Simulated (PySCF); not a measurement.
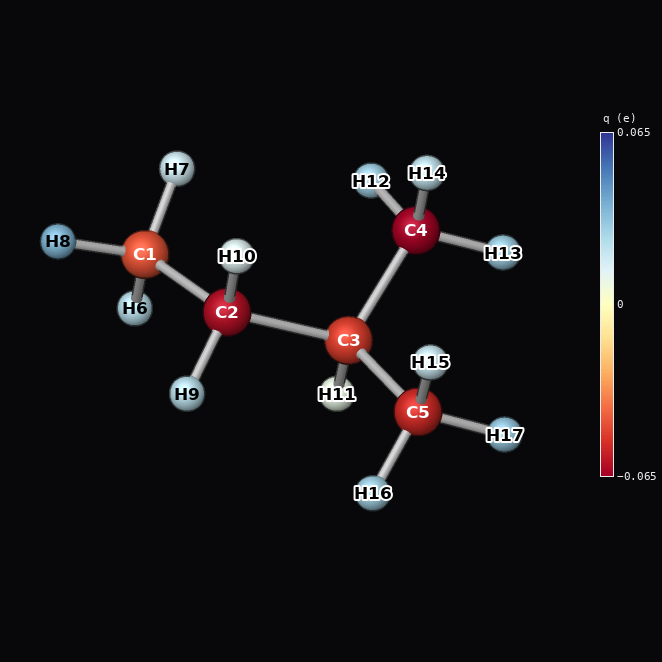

Atoms are coloured by their Mulliken charges. The computed structure is the end point of a PBE0-D3(BJ)/def2-TZVP optimisation. No frequency run is at hand to confirm it as a minimum. Level of theory: PBE0/pcSseg-2, gas phase (PySCF 2.14.0).

Which atom carries the highest charge (most positive or least negative)?

H8 (0.04 e).

And the lowest?

C2, C4 (−0.06 e).

Give the Mulliken charges atom by atom.

```tsv
atom	value (e)
C1	−0.04
C2	−0.06
C3	−0.05
C4	−0.06
C5	−0.05
H6	0.02
H7	0.02
H8	0.04
H9	0.02
H10	0.01
H11	0.01
H12	0.03
H13	0.03
H14	0.02
H15	0.02
H16	0.03
H17	0.03
```

Mulliken values depend strongly on the basis set and can even reverse the polarity of a bond.

Cost: the PBE0/pcSseg-2 NMR shielding run behind this (17 atoms in its input) needed 38 s (wall time) on one thread of Intel Xeon 6975P-C, with a peak memory of 1.4 GiB. The host was shared with other jobs, which can slow a run.
